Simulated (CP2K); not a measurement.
# CH7BSi (SMILES CB[SiH3]): GFN2-xTB

What is the energy change on altering one bond length of CH7BSi at GFN2-xTB? 

Program for the calculation: CP2K 2026.2.

4 further runs of the same task are left out: 4 set aside as unsound or not needed.

### 1 Starting point

CH7BSi: 10 atoms, total charge 0, spin state singlet. SMILES: `CB[SiH3]`. The coordinates come from a PBE0-D4/def2-TZVP relaxation.

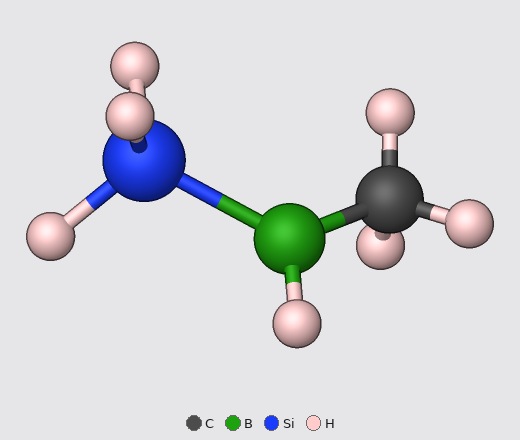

The structure, seen from a chosen angle (carbon dark grey, boron green, silicon blue, hydrogen pink).

### 2 The energy at GFN2-xTB

calc.inp

```
&FORCE_EVAL
 METHOD QS
 &DFT
  &QS
   METHOD XTB
   EPS_DEFAULT 1.0E-10
   &XTB
    GFN_TYPE TBLITE
    &TBLITE
     METHOD GFN2
    &END TBLITE
    CHECK_ATOMIC_CHARGES F
   &END XTB
  &END QS
  &POISSON
   PERIODIC NONE
   POISSON_SOLVER ANALYTIC
  &END POISSON
  &SCF
   SCF_GUESS ATOMIC
   EPS_SCF 1.0E-07
   MAX_SCF 150
   ADDED_MOS 2
   &DIAGONALIZATION
    ALGORITHM STANDARD
   &END DIAGONALIZATION
   &MIXING
    METHOD DIRECT_P_MIXING
    ALPHA 0.4
   &END MIXING
   &SMEAR ON
    METHOD FERMI_DIRAC
    ELECTRONIC_TEMPERATURE [K] 300
   &END SMEAR
  &END SCF
  &PRINT
   &MOMENTS
    PERIODIC F
    REFERENCE COM
    MAX_MOMENT 1
   &END MOMENTS
   &MO ON
    ENERGIES T
    OCCUPATION_NUMBERS T
    NDIGITS 6
    &EACH
     QS_SCF 0
    &END EACH
    ADD_LAST NUMERIC
   &END MO
   &HIRSHFELD OFF
   &END HIRSHFELD
  &END PRINT
 &END DFT
 &SUBSYS
  &CELL
   ABC 20.4 20.1 20
   PERIODIC NONE
  &END CELL
  &COORD
   SCALED T
   C    0.43600245   0.56447512   0.46108000
   B    0.49482108   0.51598259   0.45543000
   Si   0.53904167   0.47203234   0.53416500
   H    0.39333088   0.53126617   0.45411500
   H    0.43257108   0.60115174   0.42092500
   H    0.42910539   0.58831095   0.50959500
   H    0.51466422   0.50162935   0.40074000
   H    0.54590931   0.39884826   0.52420000
   H    0.50525735   0.48342040   0.59926000
   H    0.60666912   0.50000746   0.53989000
  &END COORD
 &END SUBSYS
&END FORCE_EVAL
&GLOBAL
 PROJECT calc
 RUN_TYPE ENERGY
 PRINT_LEVEL MEDIUM
&END GLOBAL
```

Command:

```
$ OMP_NUM_THREADS=1 cp2k.psmp -i calc.inp > calc.out 2>&1
```

Output, cut to the lines that bear on the results:

```text
CP2K| version string:                                       CP2K version 2026.2
[...]
 GLOBAL| Method name                                                        CP2K
[...]
 GLOBAL| Run type                                                         ENERGY
[...]
                             - Atoms:                                         10
[...]
                             - Spherical basis functions:                     24
[...]
 Number of electrons:                                                         18
[...]
  *** SCF run converged in    15 steps ***
[...]
  Fermi energy:                                                -0.29371886327188
[...]
 TB_DIPOLE| Moment [Debye]         -0.65942219       0.32124986      -0.24646512
 TB_DIPOLE| Derivative [a.u.]       0.00000000       0.00000000       0.00000000
[...]
 ENERGY| Total FORCE_EVAL ( QS ) energy [hartree]             -8.635471770189282
[...]
```

Wall time 0.22 s (1 thread of Arm Neoverse V2, shared host).

### 3 The distorted shape at the same level

mol.inp

```
&FORCE_EVAL
 METHOD QS
 &DFT
  &QS
   METHOD XTB
   EPS_DEFAULT 1.0E-10
   &XTB
    GFN_TYPE TBLITE
    &TBLITE
     METHOD GFN2
    &END TBLITE
    CHECK_ATOMIC_CHARGES F
   &END XTB
  &END QS
  &POISSON
   PERIODIC NONE
   POISSON_SOLVER ANALYTIC
  &END POISSON
  ! self-consistent field
  &SCF
   SCF_GUESS ATOMIC
   EPS_SCF 1.0E-07
   MAX_SCF 150
   ADDED_MOS 2
   &DIAGONALIZATION
    ALGORITHM STANDARD
   &END DIAGONALIZATION
   &MIXING
    METHOD DIRECT_P_MIXING
    ALPHA 0.4
   &END MIXING
   &SMEAR ON
    METHOD FERMI_DIRAC
    ELECTRONIC_TEMPERATURE [K] 300
   &END SMEAR
  &END SCF
  ! extra output
  &PRINT
   &MOMENTS
    PERIODIC F
    REFERENCE COM
    MAX_MOMENT 1
   &END MOMENTS
   &MO ON
    ENERGIES T
    OCCUPATION_NUMBERS T
    NDIGITS 6
    &EACH
     QS_SCF 0
    &END EACH
    ADD_LAST NUMERIC
   &END MO
   &HIRSHFELD OFF
   &END HIRSHFELD
  &END PRINT
 &END DFT
 ! structure
 &SUBSYS
  ! box in angstrom
  &CELL
   ABC 20.4 20.1 20.8
   PERIODIC NONE
  &END CELL
  &COORD
   SCALED T
   C    0.43600245   0.56447512   0.48361113
   B    0.49482108   0.51598259   0.47817844
   Si   0.53904167   0.47203234   0.55388517
   H    0.39333088   0.53126617   0.47691401
   H    0.43257108   0.60115174   0.44500055
   H    0.42910539   0.58831095   0.53026017
   H    0.53053843   0.49014697   0.38352349
   H    0.54590931   0.39884826   0.54430344
   H    0.50525735   0.48342040   0.61647651
   H    0.60666912   0.50000746   0.55938998
  &END COORD
 &END SUBSYS
&END FORCE_EVAL

&GLOBAL
 PROJECT_NAME mol
 RUN_TYPE ENERGY
 PRINT_LEVEL MEDIUM
&END GLOBAL
```

Command:

```
$ OMP_NUM_THREADS=1 cp2k.psmp mol.inp > mol.out
```

Output, cut to the lines that bear on the results:

```text
CP2K| version string:                                       CP2K version 2026.2
[...]
 GLOBAL| Method name                                                        CP2K
[...]
 GLOBAL| Run type                                                         ENERGY
[...]
                             - Atoms:                                         10
[...]
                             - Spherical basis functions:                     24
[...]
 Number of electrons:                                                         18
[...]
  *** SCF run converged in    20 steps ***
[...]
  Fermi energy:                                                -0.31454269545503
[...]
 TB_DIPOLE| Moment [Debye]         -1.52206035       0.92196161       1.80502617
 TB_DIPOLE| Derivative [a.u.]       0.00000000       0.00000000       0.00000000
[...]
 ENERGY| Total FORCE_EVAL ( QS ) energy [hartree]             -8.534802052397499
[...]
```

Run time: 0.22 s. Hardware: 1 thread of Arm Neoverse V2, shared host.

### 4 Outcome

At GFN2-xTB:

```
                                                         quantity          value
                                        first shape: total energy    -8.63547 Eh
           first shape: dipole moment (from atomic charges alone)         0.77 D
                                         first shape: HOMO energy       -9.91 eV
                                         first shape: LUMO energy       -7.10 eV
                                       first shape: HOMO–LUMO gap        2.81 eV
                                   first shape: dispersion energy  -11.71 kJ/mol
                                    distorted shape: total energy    -8.53480 Eh
       distorted shape: dipole moment (from atomic charges alone)         2.53 D
                                     distorted shape: HOMO energy       -9.96 eV
                                     distorted shape: LUMO energy       -7.66 eV
                                   distorted shape: HOMO–LUMO gap        2.30 eV
                               distorted shape: dispersion energy  -14.42 kJ/mol
energy change with the B2–H7 bond stretched from 1.201 to 2.163 Å       2.739 eV
```

In words: One bond (distorted shape) is far stretched, which a spin-restricted single reference describes badly. With the B2–H7 bond stretched from 1.201 to 2.163 Å the energy rises by 2.74 eV (264 kJ/mol). The first shape isn't relaxed at this level, so the change isn't measured from a minimum. A restricted reference can't describe the breaking bond well at this length. The dipole (first shape) comes from point charges on the atoms alone, without atomic dipoles, so it is partial. The dipole (distorted shape) comes from point charges on the atoms alone, without atomic dipoles, so it is partial.
